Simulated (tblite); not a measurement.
# Run report: C$_{8}$H$_{16}$Si, geometry relaxation

System: C$_{8}$H$_{16}$Si, SMILES C=C(C)[SiH]1CCCCC1.
Method: GFN2-xTB geometry optimisation, gas phase (tblite 0.8.0).

It belongs to a series of runs on one base structure; here: constitutional isomer.

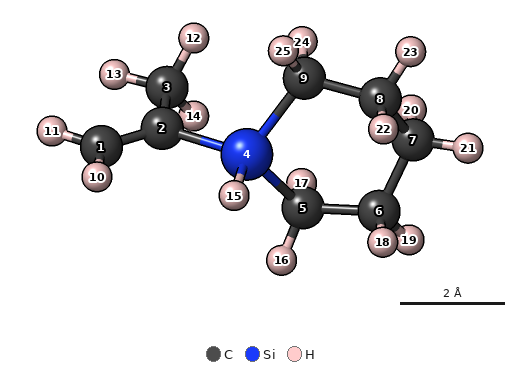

Figure 1. The starting structure (ball-and-stick view, seen at a tilt; atoms are numbered from 1 in the order of the input). Bond lengths as drawn: C–C 1.34 to 1.54 Å, C–H 1.09 to 1.11 Å, C–Si 1.87 to 1.90 Å and H–Si 1.50 Å.

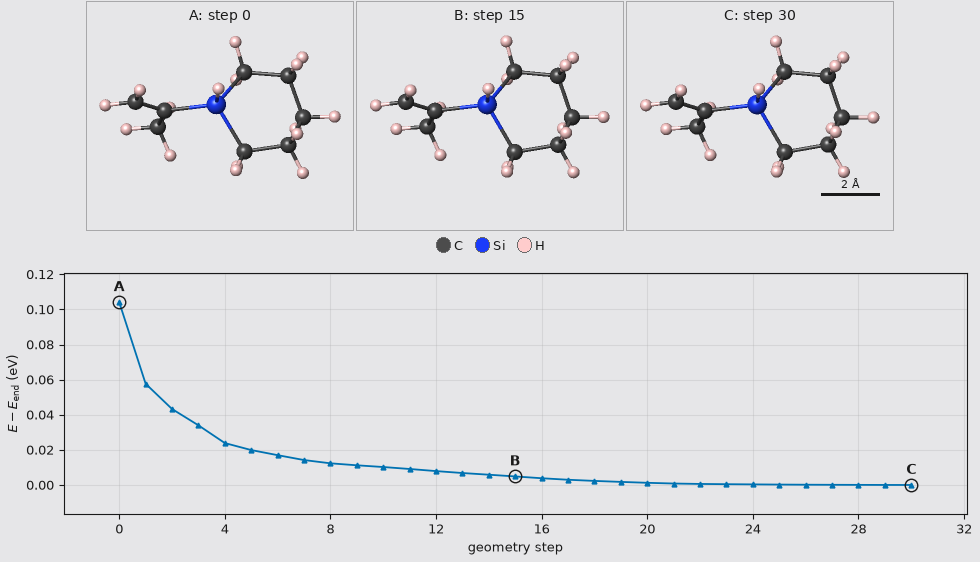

Figure 2. Frames of the relaxation (ball-and-stick view, seen at a tilt) above the curves, on which the letters mark them (steps are counted from 0).

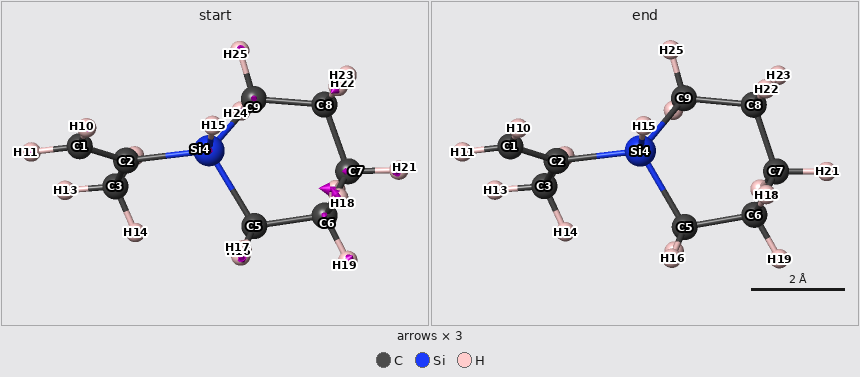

Figure 3. Before (left) and after (right) the relaxation, at one scale (ball-and-stick view, seen at a tilt). The pink arrows give the displacements, magnified 3 times. The largest move after the best rigid fit is that of H20, 0.13 Å. Largest moves by element: H 0.13 Å, C 0.05 Å, Si 0.03 Å. Among the contacts that change: Si4–C9 1.881 → 1.903 Å, Si4–H15 1.495 → 1.473 Å, C3–H13 1.108 → 1.089 Å, C2–Si4 1.873 → 1.891 Å. Among the angles that change: Si4–C9–H25 109.0° → 111.5°, Si4–C5–C6 112.6° → 110.2°, Si4–C5–H17 108.3° → 110.5°. After 30 geometry steps the energy has fallen by 0.104 eV. Largest force component: 0.95 eV/Å at the start, 0.008 eV/Å at the end. (Atoms are counted from 1 in the order of the input.)

These pictures come from the run below.

The input:
```
{"job": {"kind": "relax", "xc": "GFN2-xTB", "basis": "xTB"}, "charge": 0, "multiplicity": 1}
C     -3.276100     0.146700     1.024100
C     -2.254200    -0.143700     0.210600
C     -2.437900    -0.859200    -1.089600
Si    -0.492100     0.300900     0.663700
C      0.646800    -1.216300     0.736100
C      2.131000    -0.838800     0.704500
C      2.532600     0.046200    -0.492500
C      1.876200     1.435200    -0.470500
C      0.348000     1.382600    -0.625000
H     -3.160900     0.659200     1.981000
H     -4.307500    -0.112800     0.752700
H     -2.100300    -0.244000    -1.927300
H     -3.510000    -1.074300    -1.267100
H     -1.908100    -1.812100    -1.113500
H     -0.460300     0.991500     1.989800
H      0.426200    -1.800400     1.639500
H      0.432000    -1.848900    -0.132700
H      2.404500    -0.329300     1.638800
H      2.728000    -1.757500     0.683000
H      2.298400    -0.471900    -1.420300
H      3.616700     0.186100    -0.467100
H      2.138200     1.951600     0.456000
H      2.290500     2.035100    -1.283800
H      0.090000     0.992700    -1.622600
H     -0.062600     2.405300    -0.558900
```

The first line tells a small driver script what to run in tblite; the rest is the geometry in Å.

Launched with:
```bash
OMP_NUM_THREADS=1 python <driver script> task.json out
```

Output:
```
step      E/eV     max force
  0    -734.13732    1.011
  1    -734.18375    0.470
  2    -734.19814    0.453
  3    -734.20744    0.214
  4    -734.21754    0.197
  5    -734.22153    0.117
  6    -734.22444    0.100
  7    -734.22722    0.133
  8    -734.22908    0.124
  9    -734.23021    0.097
 10    -734.23119    0.089
 11    -734.23231    0.115
 12    -734.23351    0.098
 13    -734.23461    0.075
 14    -734.23557    0.063
 15    -734.23656    0.089
 16    -734.23758    0.093
 17    -734.23844    0.070
 18    -734.23910    0.051
 19    -734.23966    0.046
 20    -734.24018    0.060
 21    -734.24059    0.050
 22    -734.24083    0.025
 23    -734.24097    0.023
 24    -734.24108    0.026
 25    -734.24119    0.026
 26    -734.24127    0.018
 27    -734.24132    0.012
 28    -734.24136    0.013
 29    -734.24140    0.012
 30    -734.24142    0.010
```

Trajectory as extended XYZ (Å, eV, eV/Å), 4 of the 31 frames kept, from step=0 to step=30:
```
25
Properties=species:S:1:pos:R:3:forces:R:3 step=0 energy=-734.13732
C    -3.2761    0.1467    1.0241   -0.0540  -0.1570  -0.3990
C    -2.2542   -0.1437    0.2106   -0.5420   0.1060   0.5710
C    -2.4379   -0.8592   -1.0896   -0.9510  -0.0650  -0.2780
Si   -0.4921    0.3009    0.6637    0.4650   0.1600   0.8830
C     0.6468   -1.2163    0.7361   -0.0090  -0.1270  -0.0440
C     2.1310   -0.8388    0.7045    0.0790   0.1240   0.0810
C     2.5326    0.0462   -0.4925   -0.1890   0.0790   0.4980
C     1.8762    1.4352   -0.4705   -0.2690  -0.2210  -0.0910
C     0.3480    1.3826   -0.6250    0.0150   0.4810  -0.4010
H    -3.1609    0.6592    1.9810    0.0800  -0.2450  -0.5180
H    -4.3075   -0.1128    0.7527    0.4670   0.1070   0.1620
H    -2.1003   -0.2440   -1.9273    0.1060  -0.0860   0.1480
H    -3.5100   -1.0743   -1.2671    0.4420   0.0610   0.1000
H    -1.9081   -1.8121   -1.1135    0.0740   0.1620   0.0680
H    -0.4603    0.9915    1.9898   -0.0600  -0.1370  -0.2680
H     0.4262   -1.8004    1.6395    0.1750   0.0080  -0.2750
H     0.4320   -1.8489   -0.1327    0.0860  -0.0630   0.1770
H     2.4045   -0.3293    1.6388   -0.1550   0.0510  -0.1910
H     2.7280   -1.7575    0.6830   -0.0070   0.0340  -0.1120
H     2.2984   -0.4719   -1.4203   -0.1610  -0.0010  -0.0890
H     3.6167    0.1861   -0.4671   -0.0010  -0.0330   0.0200
H     2.1382    1.9516    0.4560   -0.0870  -0.1420   0.0620
H     2.2905    2.0351   -1.2838    0.0460  -0.0260  -0.0880
H     0.0900    0.9927   -1.6226    0.2110   0.2410   0.1810
H    -0.0626    2.4053   -0.5589    0.2370  -0.3100  -0.1950
25
Properties=species:S:1:pos:R:3:forces:R:3 step=10 energy=-734.23119
C    -3.2771    0.1399    1.0080    0.0340   0.0070  -0.0170
C    -2.2521   -0.1478    0.2193    0.0880   0.0030   0.0120
C    -2.4603   -0.8556   -1.0870    0.0040   0.0290   0.0430
Si   -0.4731    0.3097    0.6928    0.0190  -0.0330  -0.0470
C     0.6519   -1.2288    0.7337    0.0030   0.0100  -0.0040
C     2.1268   -0.8335    0.7098    0.0000   0.0060   0.0050
C     2.5090    0.0455   -0.4787   -0.0210   0.0050   0.0050
C     1.8625    1.4292   -0.4665    0.0020  -0.0050  -0.0010
C     0.3456    1.3996   -0.6392   -0.0050  -0.0180   0.0170
H    -3.1391    0.6468    1.9473   -0.0260   0.0010   0.0080
H    -4.2935   -0.1158    0.7469   -0.0100   0.0050   0.0230
H    -2.0949   -0.2393   -1.9077    0.0010  -0.0360   0.0020
H    -3.5145   -1.0694   -1.2543    0.0070  -0.0100  -0.0120
H    -1.9066   -1.7942   -1.0965   -0.0160   0.0300  -0.0240
H    -0.4673    0.9944    2.0000    0.0090  -0.0210  -0.0400
H     0.4658   -1.8346    1.6219   -0.0210  -0.0030  -0.0230
H     0.4489   -1.8685   -0.1280    0.0010   0.0120   0.0070
H     2.3760   -0.3066    1.6338   -0.0160   0.0120   0.0030
H     2.7395   -1.7397    0.6717    0.0130   0.0050   0.0470
H     2.2507   -0.4683   -1.4089   -0.0250   0.0130   0.0270
H     3.5957    0.1798   -0.4631   -0.0410  -0.0300  -0.0560
H     2.1112    1.9285    0.4733   -0.0120  -0.0120  -0.0080
H     2.3014    2.0147   -1.2804    0.0220   0.0440   0.0400
H     0.1158    1.0163   -1.6356    0.0030  -0.0020   0.0070
H    -0.0332    2.4220   -0.6037   -0.0120  -0.0130  -0.0150
25
Properties=species:S:1:pos:R:3:forces:R:3 step=20 energy=-734.24018
C    -3.2617    0.1440    1.0114   -0.0110  -0.0010  -0.0080
C    -2.2402   -0.1473    0.2202    0.0340  -0.0070  -0.0200
C    -2.4575   -0.8539   -1.0849   -0.0060   0.0110   0.0160
Si   -0.4608    0.3026    0.6788   -0.0180  -0.0240  -0.0520
C     0.6565   -1.2393    0.7265    0.0000   0.0100  -0.0010
C     2.1259   -0.8255    0.7226    0.0040   0.0250  -0.0150
C     2.4916    0.0415   -0.4819   -0.0120   0.0140   0.0010
C     1.8623    1.4343   -0.4550   -0.0070  -0.0220   0.0110
C     0.3484    1.3997   -0.6521    0.0030  -0.0030   0.0100
H    -3.1310    0.6513    1.9514    0.0230  -0.0010  -0.0010
H    -4.2776   -0.1127    0.7507   -0.0350   0.0020   0.0130
H    -2.0913   -0.2416   -1.9085   -0.0260  -0.0130   0.0110
H    -3.5142   -1.0646   -1.2458    0.0430  -0.0060  -0.0210
H    -1.9049   -1.7928   -1.1008   -0.0280   0.0100   0.0000
H    -0.4497    0.9850    1.9829    0.0180   0.0150   0.0240
H     0.4548   -1.8511    1.6068    0.0070   0.0080  -0.0010
H     0.4677   -1.8751   -0.1413    0.0150   0.0150   0.0030
H     2.3501   -0.2763    1.6402   -0.0020   0.0090  -0.0120
H     2.7579   -1.7194    0.7143   -0.0080   0.0120   0.0020
H     2.1830   -0.4711   -1.3972    0.0160   0.0050   0.0080
H     3.5798    0.1526   -0.5145   -0.0320  -0.0130  -0.0050
H     2.0910    1.9120    0.5010    0.0060  -0.0140  -0.0070
H     2.3210    2.0419   -1.2424   -0.0140  -0.0200   0.0230
H     0.1319    1.0124   -1.6503    0.0190   0.0030   0.0200
H    -0.0441    2.4174   -0.6231    0.0110  -0.0160   0.0020
25
Properties=species:S:1:pos:R:3:forces:R:3 step=30 energy=-734.24142
C    -3.2616    0.1445    1.0112   -0.0030   0.0000   0.0020
C    -2.2424   -0.1487    0.2172   -0.0060  -0.0020  -0.0010
C    -2.4599   -0.8550   -1.0872   -0.0030   0.0000   0.0000
Si   -0.4633    0.2999    0.6749    0.0020   0.0020  -0.0060
C     0.6572   -1.2379    0.7253    0.0080  -0.0040  -0.0010
C     2.1249   -0.8203    0.7241    0.0070   0.0040  -0.0020
C     2.4879    0.0401   -0.4840    0.0020   0.0030  -0.0020
C     1.8615    1.4322   -0.4495    0.0020  -0.0010  -0.0010
C     0.3490    1.3980   -0.6508    0.0080   0.0030  -0.0050
H    -3.1209    0.6513    1.9504    0.0060   0.0000  -0.0010
H    -4.2813   -0.1083    0.7593    0.0010   0.0010   0.0010
H    -2.0947   -0.2431   -1.9108   -0.0060  -0.0040  -0.0010
H    -3.5147   -1.0679   -1.2523    0.0040   0.0010   0.0000
H    -1.9083   -1.7940   -1.1023   -0.0070   0.0010  -0.0030
H    -0.4387    0.9845    1.9793   -0.0050   0.0030   0.0070
H     0.4558   -1.8505    1.6048   -0.0010  -0.0030   0.0010
H     0.4762   -1.8722   -0.1445   -0.0050  -0.0060   0.0010
H     2.3458   -0.2629    1.6374   -0.0010   0.0010   0.0010
H     2.7589   -1.7123    0.7233   -0.0010   0.0020   0.0050
H     2.1736   -0.4722   -1.3971    0.0040   0.0000   0.0010
H     3.5754    0.1467   -0.5236   -0.0010   0.0000   0.0010
H     2.0907    1.9024    0.5097   -0.0010  -0.0010  -0.0020
H     2.3206    2.0440   -1.2323    0.0000   0.0000   0.0060
H     0.1406    1.0105   -1.6500   -0.0050   0.0040   0.0000
H    -0.0432    2.4154   -0.6234    0.0010  -0.0030   0.0000
```

Key numbers:

- outcome: converged
- total energy: −734.2414 eV
- hardware: 1 CPU thread, shared host
- peak memory: 0.18 GiB

Time and hardware: the GFN2-xTB geometry optimisation behind this (25 atoms in its input) took 0.25 s of wall time on one thread of Arm Neoverse V2. The machine was shared, so the time is rough.
